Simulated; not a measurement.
Molecular dynamics of CH6BN (part 1 of 3)

CH6BN, computed with RKS PBE0-D4/def2-SVP.

It belongs to a series of runs on one base structure; here: dynamics from the start.

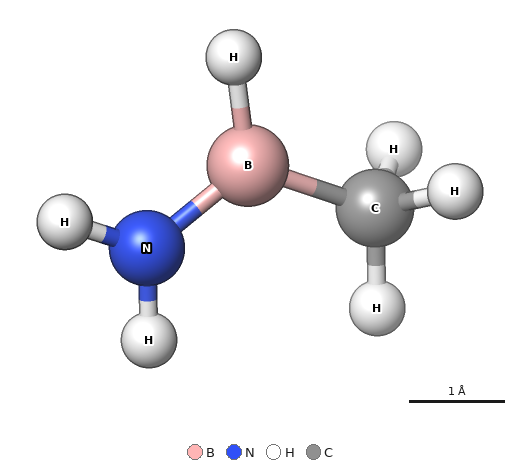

*The input geometry (ball-and-stick view, seen at a tilt).*

Bond lengths as drawn: B–C 1.57 Å, B–H 1.22 Å, B–N 1.39 Å, C–H 1.10 Å and H–N 1.01 Å.

Input file:
```yaml
crystal:
  periodic: [false, false, false]
  atoms:
    - { symbol: B, position_ang: [0.043081, -0.120576, 0.076038] }
    - { symbol: "N", position_ang: [-0.010675, 0.084543, 1.453496] }
    - { symbol: H, position_ang: [-0.863084, 0.005016, 1.991437] }
    - { symbol: H, position_ang: [0.800204, 0.327425, 2.009069] }
    - { symbol: C, position_ang: [1.380059, 0.008063, -0.744249] }
    - { symbol: H, position_ang: [1.592906, -0.936334, -1.273696] }
    - { symbol: H, position_ang: [1.268021, 0.770461, -1.534056] }
    - { symbol: H, position_ang: [2.263893, 0.268629, -0.140063] }
    - { symbol: H, position_ang: [-0.999805, -0.407327, -0.478775] }
basis:
  gaussian: { orbitals: def2-SVP }
hamiltonian:
  xc: pbe0
  dispersion: d4
md:
  timestep: 0.5
  n_steps: 166
  ensemble: nve
  temperature: 1000.0
  initial_velocities: maxwell_boltzmann
  seed: 522229
  masses: [{ species: H, mass: 2.014 }]
```

Machine: 1 thread of Intel Xeon @ 2.50GHz (Skylake/Cascade Lake), 32 GiB of memory available, shared host.

Launched with:
```bash
dft run input.yaml --threads 1 --pin off --max-ram 2048MiB --backend cpu --events-out ev --progress --plain --runs-dir out
```

What the program printed:
```
Engine: dft, x86_64-unknown-linux-gnu
Functional definition: PBE0
  parameter a = 0.25
  parameter kappa = 0.804
  parameter beta = 0.06672455060314922
  exchange = (1 - a)*pbe_x(kappa = kappa, mu = beta*pi^2/3) + a*exact_x
  correlation = pbe_c(beta = beta)
818 factors; integrals over basis functions are off by at most 3.4e-4 eV
mean field evaluation 1: about -3288.8766 eV, gradient 5.6e1 eV
mean field evaluation 2: about -3285.6865 eV, gradient 6.7e1 eV
mean field evaluation 4: about -3295.9724 eV, gradient 2.4e0 eV
mean field evaluation 8: about -3295.9857 eV, gradient 7.0e-2 eV
mean field -3295.98568559 eV, -121.1252398461 hartree, gradient 4.6e-5 eV, S^2 0.000000; 0 other end points of the search recorded, 0 dependent functions left out
the calculation of the forces begins
reference -3295.98570956 eV, -121.1252407269 hartree; 12, 12 occupied and 60, 60 virtual orbitals, 818 factors
md step     0: t =     0.00 fs  T =  1000.0 K  F+E_penalty+E_count = -3296.07212800 eV  E_kin = 0.904820 eV  conserved = -3295.16730801 eV  (23 SCF iters)
these checks for a lower state are left out or cut short: starts, cluster_reference, orbital_swaps, neighbouring_geometries, increment
818 factors; integrals over basis functions are off by at most 3.3e-4 eV
mean field evaluation 16: about -3295.9734 eV, gradient 4.2e-3 eV
mean field -3295.97237403 eV, -121.1247506554 hartree, gradient 3.2e-5 eV, S^2 0.000000; 0 other end points of the search recorded, 0 dependent functions left out
the calculation of the forces begins
reference -3295.97239801 eV, -121.1247515367 hartree; 12, 12 occupied and 60, 60 virtual orbitals, 818 factors
md step     1: t =     0.50 fs  T =   985.5 K  F+E_penalty+E_count = -3296.05885517 eV  E_kin = 0.891705 eV  conserved = -3295.16715045 eV  (24 SCF iters, 3 dispersion substeps)
[... from here on the SCF iterations and repeated set-up lines of each step are left out, up to the last step ...]
md step     2: t =     1.00 fs  T =   944.4 K  F+E_penalty+E_count = -3296.02128529 eV  E_kin = 0.854500 eV  conserved = -3295.16678561 eV  (24 SCF iters, 3 dispersion substeps)
md step     3: t =     1.50 fs  T =   882.8 K  F+E_penalty+E_count = -3295.96503751 eV  E_kin = 0.798731 eV  conserved = -3295.16630671 eV  (23 SCF iters, 3 dispersion substeps)
md step     4: t =     2.00 fs  T =   808.8 K  F+E_penalty+E_count = -3295.89759213 eV  E_kin = 0.731786 eV  conserved = -3295.16580585 eV  (23 SCF iters, 3 dispersion substeps)
md step     5: t =     2.50 fs  T =   731.1 K  F+E_penalty+E_count = -3295.82683522 eV  E_kin = 0.661474 eV  conserved = -3295.16536162 eV  (23 SCF iters, 3 dispersion substeps)
md step     6: t =     3.00 fs  T =   657.3 K  F+E_penalty+E_count = -3295.75980132 eV  E_kin = 0.594769 eV  conserved = -3295.16503206 eV  (23 SCF iters, 3 dispersion substeps)
md step     7: t =     3.50 fs  T =   593.4 K  F+E_penalty+E_count = -3295.70173446 eV  E_kin = 0.536883 eV  conserved = -3295.16485150 eV  (23 SCF iters, 3 dispersion substeps)
md step     8: t =     4.00 fs  T =   542.3 K  F+E_penalty+E_count = -3295.65552702 eV  E_kin = 0.490697 eV  conserved = -3295.16482998 eV  (23 SCF iters, 3 dispersion substeps)
md step     9: t =     4.50 fs  T =   504.6 K  F+E_penalty+E_count = -3295.62155009 eV  E_kin = 0.456595 eV  conserved = -3295.16495534 eV  (23 SCF iters, 3 dispersion substeps)
md step    10: t =     5.00 fs  T =   478.2 K  F+E_penalty+E_count = -3295.59784514 eV  E_kin = 0.432648 eV  conserved = -3295.16519740 eV  (23 SCF iters, 3 dispersion substeps)
md step    11: t =     5.50 fs  T =   458.8 K  F+E_penalty+E_count = -3295.58061516 eV  E_kin = 0.415103 eV  conserved = -3295.16551210 eV  (23 SCF iters, 3 dispersion substeps)
md step    12: t =     6.00 fs  T =   441.1 K  F+E_penalty+E_count = -3295.56495080 eV  E_kin = 0.399107 eV  conserved = -3295.16584347 eV  (23 SCF iters, 3 dispersion substeps)
md step    13: t =     6.50 fs  T =   419.6 K  F+E_penalty+E_count = -3295.54575329 eV  E_kin = 0.379630 eV  conserved = -3295.16612353 eV  (23 SCF iters, 3 dispersion substeps)
md step    14: t =     7.00 fs  T =   389.6 K  F+E_penalty+E_count = -3295.51883687 eV  E_kin = 0.352562 eV  conserved = -3295.16627521 eV  (23 SCF iters, 3 dispersion substeps)
md step    15: t =     7.50 fs  T =   349.2 K  F+E_penalty+E_count = -3295.48214637 eV  E_kin = 0.315922 eV  conserved = -3295.16622427 eV  (23 SCF iters, 3 dispersion substeps)
md step    16: t =     8.00 fs  T =   299.4 K  F+E_penalty+E_count = -3295.43686951 eV  E_kin = 0.270940 eV  conserved = -3295.16592999 eV  (22 SCF iters, 3 dispersion substeps)
md step    17: t =     8.50 fs  T =   246.0 K  F+E_penalty+E_count = -3295.38797104 eV  E_kin = 0.222544 eV  conserved = -3295.16542731 eV  (23 SCF iters, 3 dispersion substeps)
md step    18: t =     9.00 fs  T =   197.5 K  F+E_penalty+E_count = -3295.34353547 eV  E_kin = 0.178682 eV  conserved = -3295.16485320 eV  (23 SCF iters, 3 dispersion substeps)
md step    19: t =     9.50 fs  T =   163.8 K  F+E_penalty+E_count = -3295.31258537 eV  E_kin = 0.148168 eV  conserved = -3295.16441710 eV  (24 SCF iters, 3 dispersion substeps)
md step    20: t =    10.00 fs  T =   152.1 K  F+E_penalty+E_count = -3295.30188456 eV  E_kin = 0.137582 eV  conserved = -3295.16430264 eV  (23 SCF iters, 3 dispersion substeps)
md step    21: t =    10.50 fs  T =   164.3 K  F+E_penalty+E_count = -3295.31318950 eV  E_kin = 0.148631 eV  conserved = -3295.16455811 eV  (23 SCF iters, 3 dispersion substeps)
md step    22: t =    11.00 fs  T =   196.1 K  F+E_penalty+E_count = -3295.34253682 eV  E_kin = 0.177474 eV  conserved = -3295.16506324 eV  (24 SCF iters, 3 dispersion substeps)
md step    23: t =    11.50 fs  T =   239.2 K  F+E_penalty+E_count = -3295.38203817 eV  E_kin = 0.216434 eV  conserved = -3295.16560377 eV  (23 SCF iters, 3 dispersion substeps)
md step    24: t =    12.00 fs  T =   284.2 K  F+E_penalty+E_count = -3295.42310893 eV  E_kin = 0.257118 eV  conserved = -3295.16599134 eV  (23 SCF iters, 3 dispersion substeps)
md step    25: t =    12.50 fs  T =   324.1 K  F+E_penalty+E_count = -3295.45938153 eV  E_kin = 0.293242 eV  conserved = -3295.16613936 eV  (23 SCF iters, 3 dispersion substeps)
md step    26: t =    13.00 fs  T =   355.9 K  F+E_penalty+E_count = -3295.48812588 eV  E_kin = 0.322058 eV  conserved = -3295.16606821 eV  (23 SCF iters, 3 dispersion substeps)
md step    27: t =    13.50 fs  T =   380.4 K  F+E_penalty+E_count = -3295.51005012 eV  E_kin = 0.344188 eV  conserved = -3295.16586169 eV  (23 SCF iters, 3 dispersion substeps)
md step    28: t =    14.00 fs  T =   400.6 K  F+E_penalty+E_count = -3295.52808288 eV  E_kin = 0.362466 eV  conserved = -3295.16561729 eV  (22 SCF iters, 3 dispersion substeps)
md step    29: t =    14.50 fs  T =   420.5 K  F+E_penalty+E_count = -3295.54588424 eV  E_kin = 0.380472 eV  conserved = -3295.16541186 eV  (23 SCF iters, 3 dispersion substeps)
md step    30: t =    15.00 fs  T =   443.6 K  F+E_penalty+E_count = -3295.56662710 eV  E_kin = 0.401339 eV  conserved = -3295.16528812 eV  (23 SCF iters, 3 dispersion substeps)
md step    31: t =    15.50 fs  T =   472.0 K  F+E_penalty+E_count = -3295.59228727 eV  E_kin = 0.427031 eV  conserved = -3295.16525639 eV  (23 SCF iters, 3 dispersion substeps)
md step    32: t =    16.00 fs  T =   506.3 K  F+E_penalty+E_count = -3295.62342957 eV  E_kin = 0.458123 eV  conserved = -3295.16530704 eV  (23 SCF iters, 3 dispersion substeps)
md step    33: t =    16.50 fs  T =   545.9 K  F+E_penalty+E_count = -3295.65931981 eV  E_kin = 0.493896 eV  conserved = -3295.16542348 eV  (23 SCF iters, 3 dispersion substeps)
md step    34: t =    17.00 fs  T =   588.6 K  F+E_penalty+E_count = -3295.69816329 eV  E_kin = 0.532572 eV  conserved = -3295.16559178 eV  (22 SCF iters, 3 dispersion substeps)
md step    35: t =    17.50 fs  T =   631.7 K  F+E_penalty+E_count = -3295.73733281 eV  E_kin = 0.571532 eV  conserved = -3295.16580098 eV  (23 SCF iters, 3 dispersion substeps)
md step    36: t =    18.00 fs  T =   671.4 K  F+E_penalty+E_count = -3295.77357141 eV  E_kin = 0.607535 eV  conserved = -3295.16603673 eV  (23 SCF iters, 3 dispersion substeps)
md step    37: t =    18.50 fs  T =   704.0 K  F+E_penalty+E_count = -3295.80325712 eV  E_kin = 0.636985 eV  conserved = -3295.16627227 eV  (23 SCF iters, 3 dispersion substeps)
md step    38: t =    19.00 fs  T =   725.4 K  F+E_penalty+E_count = -3295.82285859 eV  E_kin = 0.656397 eV  conserved = -3295.16646192 eV  (23 SCF iters, 3 dispersion substeps)
md step    39: t =    19.50 fs  T =   732.9 K  F+E_penalty+E_count = -3295.82966527 eV  E_kin = 0.663122 eV  conserved = -3295.16654354 eV  (24 SCF iters, 3 dispersion substeps)
md step    40: t =    20.00 fs  T =   725.3 K  F+E_penalty+E_count = -3295.82273787 eV  E_kin = 0.656282 eV  conserved = -3295.16645600 eV  (24 SCF iters, 3 dispersion substeps)
md step    41: t =    20.50 fs  T =   704.7 K  F+E_penalty+E_count = -3295.80380275 eV  E_kin = 0.637632 eV  conserved = -3295.16617113 eV  (24 SCF iters, 3 dispersion substeps)
md step    42: t =    21.00 fs  T =   676.2 K  F+E_penalty+E_count = -3295.77759143 eV  E_kin = 0.611858 eV  conserved = -3295.16573336 eV  (23 SCF iters, 3 dispersion substeps)
md step    43: t =    21.50 fs  T =   647.4 K  F+E_penalty+E_count = -3295.75106474 eV  E_kin = 0.585789 eV  conserved = -3295.16527596 eV  (24 SCF iters, 3 dispersion substeps)
md step    44: t =    22.00 fs  T =   625.9 K  F+E_penalty+E_count = -3295.73132819 eV  E_kin = 0.566345 eV  conserved = -3295.16498321 eV  (24 SCF iters, 3 dispersion substeps)
md step    45: t =    22.50 fs  T =   616.5 K  F+E_penalty+E_count = -3295.72285071 eV  E_kin = 0.557854 eV  conserved = -3295.16499630 eV  (24 SCF iters, 3 dispersion substeps)
md step    46: t =    23.00 fs  T =   619.0 K  F+E_penalty+E_count = -3295.72537086 eV  E_kin = 0.560048 eV  conserved = -3295.16532254 eV  (24 SCF iters, 3 dispersion substeps)
md step    47: t =    23.50 fs  T =   627.7 K  F+E_penalty+E_count = -3295.73380481 eV  E_kin = 0.567984 eV  conserved = -3295.16582098 eV  (24 SCF iters, 3 dispersion substeps)
md step    48: t =    24.00 fs  T =   634.5 K  F+E_penalty+E_count = -3295.74035600 eV  E_kin = 0.574075 eV  conserved = -3295.16628114 eV  (23 SCF iters, 3 dispersion substeps)
md step    49: t =    24.50 fs  T =   631.2 K  F+E_penalty+E_count = -3295.73768903 eV  E_kin = 0.571157 eV  conserved = -3295.16653238 eV  (23 SCF iters, 3 dispersion substeps)
md step    50: t =    25.00 fs  T =   613.4 K  F+E_penalty+E_count = -3295.72156317 eV  E_kin = 0.555053 eV  conserved = -3295.16651014 eV  (23 SCF iters, 3 dispersion substeps)
md step    51: t =    25.50 fs  T =   581.0 K  F+E_penalty+E_count = -3295.69191506 eV  E_kin = 0.525661 eV  conserved = -3295.16625357 eV  (24 SCF iters, 3 dispersion substeps)
md step    52: t =    26.00 fs  T =   537.7 K  F+E_penalty+E_count = -3295.65235396 eV  E_kin = 0.486490 eV  conserved = -3295.16586401 eV  (24 SCF iters, 3 dispersion substeps)
md step    53: t =    26.50 fs  T =   489.8 K  F+E_penalty+E_count = -3295.60866460 eV  E_kin = 0.443209 eV  conserved = -3295.16545557 eV  (24 SCF iters, 3 dispersion substeps)
md step    54: t =    27.00 fs  T =   444.2 K  F+E_penalty+E_count = -3295.56705996 eV  E_kin = 0.401941 eV  conserved = -3295.16511922 eV  (24 SCF iters, 3 dispersion substeps)
md step    55: t =    27.50 fs  T =   406.5 K  F+E_penalty+E_count = -3295.53275097 eV  E_kin = 0.367846 eV  conserved = -3295.16490456 eV  (25 SCF iters, 3 dispersion substeps)
md step    56: t =    28.00 fs  T =   380.5 K  F+E_penalty+E_count = -3295.50912579 eV  E_kin = 0.344305 eV  conserved = -3295.16482055 eV  (25 SCF iters, 3 dispersion substeps)
md step    57: t =    28.50 fs  T =   367.7 K  F+E_penalty+E_count = -3295.49755623 eV  E_kin = 0.332709 eV  conserved = -3295.16484753 eV  (24 SCF iters, 3 dispersion substeps)
md step    58: t =    29.00 fs  T =   367.7 K  F+E_penalty+E_count = -3295.49765870 eV  E_kin = 0.332704 eV  conserved = -3295.16495447 eV  (24 SCF iters, 3 dispersion substeps)
md step    59: t =    29.50 fs  T =   378.7 K  F+E_penalty+E_count = -3295.50775606 eV  E_kin = 0.342643 eV  conserved = -3295.16511281 eV  (23 SCF iters, 3 dispersion substeps)
md step    60: t =    30.00 fs  T =   397.9 K  F+E_penalty+E_count = -3295.52532896 eV  E_kin = 0.360026 eV  conserved = -3295.16530268 eV  (23 SCF iters, 3 dispersion substeps)
md step    61: t =    30.50 fs  T =   422.0 K  F+E_penalty+E_count = -3295.54736011 eV  E_kin = 0.381850 eV  conserved = -3295.16550972 eV  (24 SCF iters, 3 dispersion substeps)
md step    62: t =    31.00 fs  T =   447.5 K  F+E_penalty+E_count = -3295.57060386 eV  E_kin = 0.404887 eV  conserved = -3295.16571716 eV  (23 SCF iters, 3 dispersion substeps)
md step    63: t =    31.50 fs  T =   470.8 K  F+E_penalty+E_count = -3295.59189225 eV  E_kin = 0.425995 eV  conserved = -3295.16589751 eV  (23 SCF iters, 3 dispersion substeps)
md step    64: t =    32.00 fs  T =   489.1 K  F+E_penalty+E_count = -3295.60858882 eV  E_kin = 0.442578 eV  conserved = -3295.16601081 eV  (23 SCF iters, 3 dispersion substeps)
md step    65: t =    32.50 fs  T =   500.9 K  F+E_penalty+E_count = -3295.61920087 eV  E_kin = 0.453185 eV  conserved = -3295.16601562 eV  (23 SCF iters, 3 dispersion substeps)
md step    66: t =    33.00 fs  T =   506.3 K  F+E_penalty+E_count = -3295.62397027 eV  E_kin = 0.458076 eV  conserved = -3295.16589413 eV  (23 SCF iters, 3 dispersion substeps)
md step    67: t =    33.50 fs  T =   507.7 K  F+E_penalty+E_count = -3295.62506439 eV  E_kin = 0.459383 eV  conserved = -3295.16568153 eV  (24 SCF iters, 3 dispersion substeps)
md step    68: t =    34.00 fs  T =   508.9 K  F+E_penalty+E_count = -3295.62595638 eV  E_kin = 0.460482 eV  conserved = -3295.16547460 eV  (24 SCF iters, 3 dispersion substeps)
md step    69: t =    34.50 fs  T =   513.4 K  F+E_penalty+E_count = -3295.62991013 eV  E_kin = 0.464514 eV  conserved = -3295.16539629 eV  (25 SCF iters, 3 dispersion substeps)
md step    70: t =    35.00 fs  T =   522.3 K  F+E_penalty+E_count = -3295.63812473 eV  E_kin = 0.472600 eV  conserved = -3295.16552479 eV  (24 SCF iters, 3 dispersion substeps)
md step    71: t =    35.50 fs  T =   533.5 K  F+E_penalty+E_count = -3295.64859518 eV  E_kin = 0.482764 eV  conserved = -3295.16583146 eV  (24 SCF iters, 3 dispersion substeps)
md step    72: t =    36.00 fs  T =   542.0 K  F+E_penalty+E_count = -3295.65656249 eV  E_kin = 0.490378 eV  conserved = -3295.16618494 eV  (25 SCF iters, 3 dispersion substeps)
md step    73: t =    36.50 fs  T =   541.6 K  F+E_penalty+E_count = -3295.65648969 eV  E_kin = 0.490068 eV  conserved = -3295.16642190 eV  (24 SCF iters, 3 dispersion substeps)
md step    74: t =    37.00 fs  T =   528.4 K  F+E_penalty+E_count = -3295.64453257 eV  E_kin = 0.478099 eV  conserved = -3295.16643323 eV  (24 SCF iters, 3 dispersion substeps)
md step    75: t =    37.50 fs  T =   501.8 K  F+E_penalty+E_count = -3295.62023065 eV  E_kin = 0.454021 eV  conserved = -3295.16620989 eV  (24 SCF iters, 3 dispersion substeps)
```

Cost: the PBE0-D4/def2-SVP dynamics run behind this (9 atoms in its input) took 7 min of wall time on one thread of Intel Xeon Platinum 8259CL (Skylake/Cascade Lake). The machine was shared, so the time is rough. The program was a development build.
